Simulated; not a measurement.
## Geometry relaxation, with input and output: GdGa$_{2}$ (part 1 of 2)

GdGa$_{2}$ (P6/mmm, 3 atoms in the cell), computed with DFT revPBE + D4+U, scalar-relativistic, plane waves, PAW, Ueff = 6 eV on Gd f, spin-polarised.

It belongs to a series of runs on one base structure; here: volume × 0.98. Figures and captions count atoms from 1; the log counts them from 0 in places.

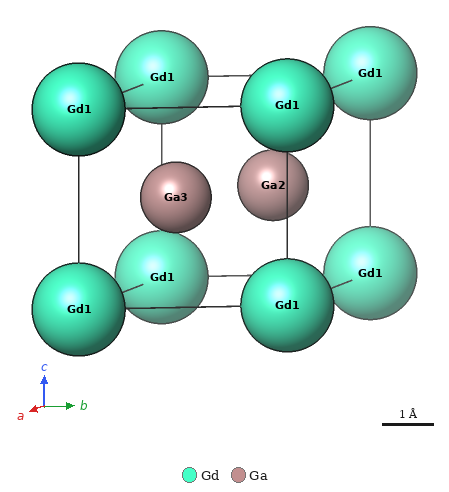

*The starting structure (spheres-only view of the cell of the calculation, seen slightly off an axis; atoms are numbered from 1 in the order of the input).*

Input file
```yaml
crystal:
  lattice:
    - [4.1775046845, 0.0, 0.0]
    - [-2.0887523422, 3.6178251812, 0.0]
    - [0.0, 0.0, 4.0303278534]
  atoms:
    - { symbol: Gd, position: [0.0, 0.0, 0.0], spin: 7.85 }
    - { symbol: Ga, position: [0.3333333333, 0.6666666667, 0.5] }
    - { symbol: Ga, position: [0.6666666667, 0.3333333333, 0.5] }
basis:
  ecutwfc: 420
  ecutrho_ratio: 4
kpoints:
  mp_grid: { grid: [8, 8, 6] }
hamiltonian:
  xc: revpbe
  dispersion: d4
  hubbard:
    sites:
      - { species: Gd, l: f, u_eff: 6.0, starting_ns: start.occupation_matrices }
    ns_hold: { iters: 6 }
scf:
  occupations: { method: gaussian, width: 0.05 }
  lower_state_search: "off"
output:
  forces: true
  stress: true
  eigenvalues: true
  populations: true
magnetization:
  spin_polarized: true
relax:
  f_tol: 0.01
  max_steps: 40
  cell: { stress_tol: 0.1, fix: [volume] }
```

Hardware: 4 threads of Arm Neoverse V1, 24 GiB of memory available, shared host.

Launched with:
```bash
dft run input.yaml --threads 4 --pin off --max-ram 6144MiB --backend cpu --events-out ev --progress --plain --runs-dir out
```

Log
```
Gd: projections on atomic orbitals take those of the free atom [Kr 4d10] 4f7 5s2 5p6 5d1 6s2, of charge +0.00 (hamiltonian.pseudopotentials.projection_atoms); the dataset's partial waves leave at most 2.5e-4 of an orbital's norm unspanned inside its sphere
Ga: projections on atomic orbitals take those of the free atom [Ar] 3d10 4s2 4p1, of charge +0.00 (hamiltonian.pseudopotentials.projection_atoms); the dataset's partial waves leave at most 1.1e-6 of an orbital's norm unspanned inside its sphere
hamiltonian.hubbard.sites[].starting_ns: atoms 0 take their starting occupation matrices from start.occupation_matrices, whose run converged (SHA-256 )
Engine: dft, aarch64-unknown-linux-gnu
Pseudopotentials: kind: paw
Pseudopotential: Gd, paw, valence charge 18, recommended cutoff 420 eV (normal), Gd.paw
Pseudopotential: Ga, paw, valence charge 13, recommended cutoff 420 eV (normal), Ga.paw
Functional definition: revPBE
  parameter kappa = 1.245
  parameter beta = 0.06672455060314922
  exchange = pbe_x(kappa = kappa, mu = beta*pi^2/3)
  correlation = pbe_c(beta = beta)
Crystal: 3 atoms, lattice volume = 60.912 Å³
Basis set: ecut = 420 eV, 1183 PW (Γ), exchange–correlation on 60×60×54 points (8 copies of the dense FFT grid, shifted against one another)
Bands: 32, of which v1, the nominal top of the filled ones, is band 22 counted from 1 (21 counted from 0)
Symmetry: 24 space group operations
Space group: P6/mmm (ITA 191), of the structure as read, at distance tolerance 3.9e-5 Å
Magnetic group: BNS 191.233 (UNI 1463), of the structure as read, at distance tolerance 3.9e-5 Å
k-points: 40 of 384
Non-local potential: Gd, projectors of the file, l = 0: 3, l = 1: 2, l = 2: 2, l = 3: 3
Non-local potential: Ga, projectors of the file, l = 0: 2, l = 1: 2, l = 2: 3, l = 3: 1
PAW form: soft (Blöchl's): semilocal exchange-correlation on the pseudo side does not see the compensation charge
PAW frozen core: Gd, regenerated for the run's functional, and the local potential with it (the file was generated under x = pbe(κ = 0.804, μ = 0.2195149727645171), c = pbe(β = 0.06672455060314922))
PAW frozen core: Ga, regenerated for the run's functional, and the local potential with it (the file was generated under x = pbe(κ = 0.804, μ = 0.2195149727645171), c = pbe(β = 0.06672455060314922))
PAW one-centre angular grid: Gd, 590 points (default); XC on 64 Gauss nodes
PAW one-centre angular grid: Ga, 590 points (default); XC on 64 Gauss nodes
Initial density: superposition of atomic densities (chi_scale 0.1, normalization cell, long waves kept (reshape's long-wave potential 0.00 eV rms))
Starting moments: Σ|m| = 7.85 μB on 1 of 3 sites
Initial wavefunctions: pseudopotential atomic-orbital guess
Functional: x = revpbe(κ = 1.245, μ = 0.2195149727645171), c = pbe(β = 0.06672455060314922)
SCF iter   1: F=—  HF=-16915.262820 eV  |F-HF|=—  |Δ(HF+E_count)|=         —  Δρ=2.01e-1 (↑1.58e-1 ↓2.01e-1)  dr2=1.92e0  dr2_m=1.77e1  M=7.731 μB ∫|m|=7.861 μB  β_m=1.00  ethr=3.10e-3  ⟨swp⟩=6.1  Hψ=10739  notcnv=0  defer=1
preconditioner: auto → Kerker (q_TF=auto, 2.584 Å⁻¹)  [metal: Δε(μ)=0.034 eV  Ē_g=14.675 eV  σ=0.050 eV  W_gap=0.35  n_scr=20 (ndim 8)  ℏωp=30.8 eV  f_vac=0.000  D(μ)=1.88/eV (n_scr^D=20)]
spin=Collinear: Kerker preconditioning applied to the charge; magnetization (m = ρ↑ − ρ↓) channel mixes plain (no charge-response kernel on spin).
SCF iter   2: F=—  HF=-16911.940714 eV  |F-HF|=—  |Δ(HF+E_count)|=    3.32e0  Δρ=3.24e-2 (↑1.53e-2 ↓3.24e-2)  dr2=7.70e-1  dr2_m=1.25e-1  M=7.420 μB ∫|m|=7.565 μB  β_m=0.30  ethr=3.10e-3  ⟨swp⟩=2.5  Hψ=5838  notcnv=0  defer=161
SCF iter   3: F=—  HF=-16915.164895 eV  |F-HF|=—  |Δ(HF+E_count)|=    3.22e0  Δρ=1.61e-2 (↑1.33e-2 ↓1.61e-2)  dr2=6.66e-2  dr2_m=9.77e-2  M=7.390 μB ∫|m|=7.527 μB  β_m=0.30  ethr=1.75e-3  ⟨swp⟩=2.8  Hψ=5291  notcnv=0  defer=165
SCF iter   4: F=—  HF=-16916.509230 eV  |F-HF|=—  |Δ(HF+E_count)|=    1.34e0  Δρ=1.11e-2 (↑1.11e-2 ↓9.23e-3)  dr2=1.33e-2  dr2_m=5.31e-2  M=7.362 μB ∫|m|=7.494 μB  β_m=0.30  ethr=1.51e-4  ⟨swp⟩=3.1  Hψ=5724  notcnv=0  defer=165
SCF iter   5: F=—  HF=-16917.135659 eV  |F-HF|=—  |Δ(HF+E_count)|=   6.26e-1  Δρ=8.84e-3 (↑8.84e-3 ↓5.51e-3)  dr2=7.04e-3  dr2_m=2.71e-2  M=7.341 μB ∫|m|=7.469 μB  β_m=0.30  ethr=3.01e-5  ⟨swp⟩=2.6  Hψ=5199  notcnv=0  defer=165
SCF iter   6: F=—  HF=-16917.419012 eV  |F-HF|=—  |Δ(HF+E_count)|=   2.83e-1  Δρ=5.17e-3 (↑5.17e-3 ↓4.43e-3)  dr2=4.25e-4  dr2_m=1.28e-2  M=7.325 μB ∫|m|=7.450 μB  β_m=0.30  ethr=1.60e-5  ⟨swp⟩=2.5  Hψ=4970  notcnv=0  defer=165
SCF iter   7: F=—  HF=-16917.560359 eV  |F-HF|=—  |Δ(HF+E_count)|=   1.41e-1  Δρ=3.53e-3 (↑3.53e-3 ↓2.94e-3)  dr2=3.21e-4  dr2_m=5.78e-3  M=7.310 μB ∫|m|=7.432 μB  β_m=0.30  ethr=9.66e-7  ⟨swp⟩=2.5  Hψ=5025  notcnv=0  defer=165
Mixer restart at iter 7: flushing history
spin-set hold released at iteration 7 (site moments contracting): the magnetisation degrees of freedom join the quasi-Newton model from the next iteration; the mixer history was flushed
SCF iter   8: F=—  HF=-16917.631120 eV  |F-HF|=—  |Δ(HF+E_count)|=         —  Δρ=2.43e-3 (↑2.43e-3 ↓1.95e-3)  dr2=2.26e-4  dr2_m=2.64e-3  M=7.297 μB ∫|m|=7.417 μB  β_m=0.30  ethr=7.30e-7  ⟨swp⟩=2.1  Hψ=4598  notcnv=0  defer=165
SCF iter   9: F=—  HF=-16917.666558 eV  |F-HF|=—  |Δ(HF+E_count)|=   3.54e-2  Δρ=1.65e-3 (↑1.65e-3 ↓1.34e-3)  dr2=1.23e-4  dr2_m=1.21e-3  M=7.288 μB ∫|m|=7.405 μB  β_m=0.65  ethr=5.13e-7  ⟨swp⟩=2.0  Hψ=4583  notcnv=0  defer=165
SCF iter  10: F=—  HF=-16917.702473 eV  |F-HF|=—  |Δ(HF+E_count)|=   3.59e-2  Δρ=4.26e-4 (↑4.26e-4 ↓2.20e-4)  dr2=5.85e-5  dr2_m=5.00e-5  M=7.264 μB ∫|m|=7.373 μB  β_m=0.78  ethr=2.79e-7  ⟨swp⟩=3.0  Hψ=5951  notcnv=0  defer=165
SCF iter  11: F=—  HF=-16917.702540 eV  |F-HF|=—  |Δ(HF+E_count)|=   6.68e-5  Δρ=1.04e-4 (↑9.13e-5 ↓1.04e-4)  dr2=7.29e-6  dr2_m=4.29e-6  M=7.262 μB ∫|m|=7.368 μB  β_m=0.89  ethr=1.33e-7  ⟨swp⟩=2.1  Hψ=4264  notcnv=0  defer=159
SCF iter  12: F=—  HF=-16917.702559 eV  |F-HF|=—  |Δ(HF+E_count)|=   1.93e-5  Δρ=8.67e-5 (↑8.67e-5 ↓4.61e-5)  dr2=8.32e-6  dr2_m=9.54e-7  M=7.260 μB ∫|m|=7.365 μB  β_m=0.72  ethr=1.66e-8  ⟨swp⟩=2.5  Hψ=4729  notcnv=0  defer=159
SCF iter  13: F=—  HF=-16917.702554 eV  |F-HF|=—  |Δ(HF+E_count)|=   4.88e-6  Δρ=2.66e-5 (↑1.79e-5 ↓2.66e-5)  dr2=1.27e-6  dr2_m=1.19e-7  M=7.259 μB ∫|m|=7.364 μB  β_m=0.86  ethr=1.66e-8  ⟨swp⟩=2.0  Hψ=4151  notcnv=0  defer=159
SCF iter  14: F=—  HF=-16917.702554 eV  |F-HF|=—  |Δ(HF+E_count)|=   4.61e-7  Δρ=7.67e-6 (↑6.27e-6 ↓7.67e-6)  dr2=1.48e-7  dr2_m=4.12e-9  M=7.259 μB ∫|m|=7.364 μB  β_m=0.87  ethr=2.88e-9  ⟨swp⟩=2.0  Hψ=4161  notcnv=0  defer=159
SCF iter  15: F=-16917.702554 eV  HF=-16917.702554 eV  |F-HF|=7.27e-8  |Δ(HF+E_count)|=  7.24e-10  Δρ=3.76e-6 (↑3.64e-6 ↓3.76e-6)  dr2=2.36e-8  dr2_m=4.61e-10  M=7.259 μB ∫|m|=7.364 μB  ethr=2.27e-10  ⟨swp⟩=11.1  Hψ=11884  notcnv=0
SCF 1 converged in 15 iterations: F = -16917.702554 eV  dr2 = 2.36e-8
  greatest PAW one-centre occupation: 0.999 electrons in one spin orbital (limit 2), on the Gd atom at site 0 (counted from 0), in its partial waves of l = 0
relax step   1: F+E_penalty+E_count = -16917.70255429 eV  Δ(F+E_penalty+E_count) = +0.000e0 eV  max|allowed force component| = 2.097e-16 eV/Å  Δτ_max = 0.0000 Å  P = +1.650 GPa  Ω = 60.912 Å³  fix = [volume]  reactions: volume +1.650 GPa  (15 SCF iters, dr2 threshold 1.00e-7 eV, accepted)
Initial density: handed on by an earlier stage of this run
Starting moments: Σ|m| = 7.85 μB on 1 of 3 sites; this step starts from the density that it was given
Initial wavefunctions: those handed on with the density
iter 1 solved again at ethr=4.23e-7 eV; its pass at ethr=3.10e-3 eV (dr2=1.86e-4 eV) is discarded
SCF iter   1: F=—  HF=-16917.703337 eV  |F-HF|=—  |Δ(HF+E_count)|=         —  Δρ=8.81e-4 (↑7.41e-4 ↓8.81e-4)  dr2=1.99e-4  dr2_m=3.41e-4  M=7.248 μB ∫|m|=7.360 μB  β_m=0.30  ethr=4.23e-7  ⟨swp⟩=3.0  Hψ=12580  notcnv=0
preconditioner: auto → Resta (q_TF=auto, 2.584 Å⁻¹)  ε∞=4.8  [insulator: Δε(μ)=0.054 eV  Ē_g=15.896 eV  σ=0.050 eV  W_gap=0.54  n_scr=20 (ndim 8)  ℏωp=30.8 eV  f_vac=0.000  D(μ)=1.23/eV (n_scr^D=8)  ε∞_Penn≈4.8]
spin=Collinear: Resta preconditioning applied to the charge; magnetization (m = ρ↑ − ρ↓) channel mixes plain (no charge-response kernel on spin).
SCF iter   2: F=—  HF=-16917.703406 eV  |F-HF|=—  |Δ(HF+E_count)|=   6.88e-5  Δρ=6.36e-4 (↑5.40e-4 ↓6.36e-4)  dr2=1.02e-4  dr2_m=1.79e-4  M=7.248 μB ∫|m|=7.360 μB  β_m=0.65  ethr=4.23e-7  ⟨swp⟩=1.1  Hψ=2569  notcnv=0
SCF iter   3: F=—  HF=-16917.703495 eV  |F-HF|=—  |Δ(HF+E_count)|=   8.96e-5  Δρ=3.61e-5 (↑3.61e-5 ↓3.16e-5)  dr2=1.39e-6  dr2_m=1.88e-7  M=7.246 μB ∫|m|=7.359 μB  β_m=0.59  ethr=2.32e-7  ⟨swp⟩=2.0  Hψ=4318  notcnv=0
SCF iter   4: F=—  HF=-16917.703495 eV  |F-HF|=—  |Δ(HF+E_count)|=   3.30e-7  Δρ=1.66e-5 (↑1.66e-5 ↓1.43e-5)  dr2=4.51e-7  dr2_m=3.33e-8  M=7.246 μB ∫|m|=7.359 μB  β_m=0.78  ethr=3.16e-9  ⟨swp⟩=2.0  Hψ=4304  notcnv=0
SCF iter   5: F=—  HF=-16917.703495 eV  |F-HF|=—  |Δ(HF+E_count)|=   2.12e-7  Δρ=5.44e-6 (↑5.36e-6 ↓5.44e-6)  dr2=6.57e-8  dr2_m=1.64e-9  M=7.246 μB ∫|m|=7.358 μB  β_m=0.76  ethr=1.03e-9  ⟨swp⟩=2.0  Hψ=4110  notcnv=0
SCF iter   6: F=—  HF=-16917.703495 eV  |F-HF|=—  |Δ(HF+E_count)|=   2.15e-9  Δρ=2.62e-6 (↑2.62e-6 ↓2.40e-6)  dr2=1.03e-8  dr2_m=5.46e-10  M=7.246 μB ∫|m|=7.358 μB  β_m=0.69  ethr=1.49e-10  ⟨swp⟩=2.0  Hψ=4207  notcnv=0
SCF iter   7: F=-16917.703495 eV  HF=-16917.703495 eV  |F-HF|=2.29e-10  |Δ(HF+E_count)|=   2.46e-9  Δρ=8.81e-7 (↑7.21e-7 ↓8.81e-7)  dr2=1.17e-9  dr2_m=1.41e-10  M=7.246 μB ∫|m|=7.358 μB  ethr=2.34e-11  ⟨swp⟩=2.0  Hψ=8037  notcnv=0
SCF 2 converged in 7 iterations: F = -16917.703495 eV  dr2 = 1.17e-9
relax step   2: F+E_penalty+E_count = -16917.70349498 eV  Δ(F+E_penalty+E_count) = -9.407e-4 eV  max|allowed force component| = 1.234e-16 eV/Å  Δτ_max = 0.0000 Å  P = +1.480 GPa  Ω = 60.912 Å³  energy of the carried Pulay correction = -1.346e-6 eV  fix = [volume]  reactions: volume +1.480 GPa  (7 SCF iters, dr2 threshold 3.00e-7 eV, accepted)
Basis set: ecut = 420 eV, 1195 PW (Γ), exchange–correlation on 60×60×54 points (8 copies of the dense FFT grid, shifted against one another)
iter 1 solved again at ethr=2.24e-7 eV; its pass at ethr=3.10e-3 eV (dr2=9.85e-5 eV) is discarded
SCF iter   1: F=—  HF=-16917.703616 eV  |F-HF|=—  |Δ(HF+E_count)|=         —  Δρ=6.37e-4 (↑5.15e-4 ↓6.37e-4)  dr2=1.05e-4  dr2_m=1.72e-4  M=7.250 μB ∫|m|=7.360 μB  β_m=0.30  ethr=2.24e-7  ⟨swp⟩=3.2  Hψ=13033  notcnv=0
preconditioner: auto → Kerker (q_TF=auto, 2.584 Å⁻¹)  [metal: Δε(μ)=0.045 eV  Ē_g=15.899 eV  σ=0.050 eV  W_gap=0.44  n_scr=20 (ndim 8)  ℏωp=30.8 eV  f_vac=0.000  D(μ)=1.24/eV (n_scr^D=8)]
spin=Collinear: Kerker preconditioning applied to the charge; magnetization (m = ρ↑ − ρ↓) channel mixes plain (no charge-response kernel on spin).
SCF iter   2: F=—  HF=-16917.703652 eV  |F-HF|=—  |Δ(HF+E_count)|=   3.63e-5  Δρ=4.62e-4 (↑3.76e-4 ↓4.62e-4)  dr2=6.81e-5  dr2_m=8.96e-5  M=7.250 μB ∫|m|=7.360 μB  β_m=0.65  ethr=2.24e-7  ⟨swp⟩=1.0  Hψ=2560  notcnv=0
SCF iter   3: F=—  HF=-16917.703690 eV  |F-HF|=—  |Δ(HF+E_count)|=   3.85e-5  Δρ=3.29e-5 (↑2.92e-5 ↓3.29e-5)  dr2=3.84e-6  dr2_m=5.67e-8  M=7.251 μB ∫|m|=7.360 μB  β_m=0.72  ethr=1.55e-7  ⟨swp⟩=2.0  Hψ=4316  notcnv=0
SCF iter   4: F=—  HF=-16917.703690 eV  |F-HF|=—  |Δ(HF+E_count)|=   2.81e-7  Δρ=1.73e-5 (↑1.52e-5 ↓1.73e-5)  dr2=6.28e-7  dr2_m=4.19e-8  M=7.251 μB ∫|m|=7.360 μB  β_m=0.72  ethr=8.73e-9  ⟨swp⟩=2.0  Hψ=3995  notcnv=0
SCF iter   5: F=—  HF=-16917.703690 eV  |F-HF|=—  |Δ(HF+E_count)|=   1.55e-7  Δρ=5.67e-6 (↑5.34e-6 ↓5.67e-6)  dr2=9.56e-8  dr2_m=3.91e-9  M=7.251 μB ∫|m|=7.360 μB  β_m=0.73  ethr=1.43e-9  ⟨swp⟩=2.0  Hψ=4012  notcnv=0
SCF iter   6: F=—  HF=-16917.703690 eV  |F-HF|=—  |Δ(HF+E_count)|=   8.69e-9  Δρ=2.52e-6 (↑2.31e-6 ↓2.52e-6)  dr2=1.43e-8  dr2_m=4.71e-10  M=7.251 μB ∫|m|=7.360 μB  β_m=0.77  ethr=2.17e-10  ⟨swp⟩=2.0  Hψ=3999  notcnv=0
SCF iter   7: F=-16917.703690 eV  HF=-16917.703690 eV  |F-HF|=3.22e-9  |Δ(HF+E_count)|=   1.24e-9  Δρ=9.02e-7 (↑9.02e-7 ↓8.49e-7)  dr2=3.47e-9  dr2_m=5.27e-11  M=7.251 μB ∫|m|=7.360 μB  ethr=3.25e-11  ⟨swp⟩=2.7  Hψ=8666  notcnv=0
SCF 3 converged in 7 iterations: F = -16917.703690 eV  dr2 = 3.47e-9
relax step   3: F+E_penalty+E_count = -16917.70368979 eV  Δ(F+E_penalty+E_count) = -1.948e-4 eV  max|allowed force component| = 1.974e-16 eV/Å  Δτ_max = 0.0000 Å  P = +1.369 GPa  Ω = 60.912 Å³  energy of the carried Pulay correction = -2.292e-6 eV  fix = [volume]  reactions: volume +1.369 GPa  (7 SCF iters, dr2 threshold 1.14e-7 eV, accepted)
Initial wavefunctions: pseudopotential atomic-orbital guess (no wavefunctions were taken with the density)
iter 1 solved again at ethr=7.12e-9 eV; its pass at ethr=3.10e-3 eV (dr2=3.13e-6 eV) is discarded
```
